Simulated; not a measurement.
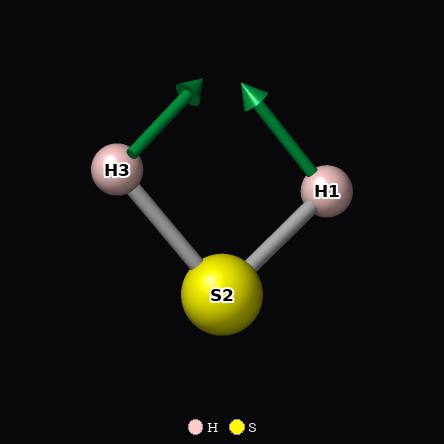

The arrows show one normal mode. Harmonic vibrations computed with RKS PBE0-D4/def2-TZVP at a stationary point of the same level.

> Describe the motion.

Mostly H–S–H bending.

> At what wavenumber does it lie?

1209 cm⁻¹; it is mode 1 of 3 counted from the lowest.

Cost: the PBE0-D4/def2-TZVP vibrational analysis behind this (3 atoms in its input) took 3.1 s of wall time on 4 threads of AMD EPYC 7R43. The host was shared, so the time is rough. The program was a development build.
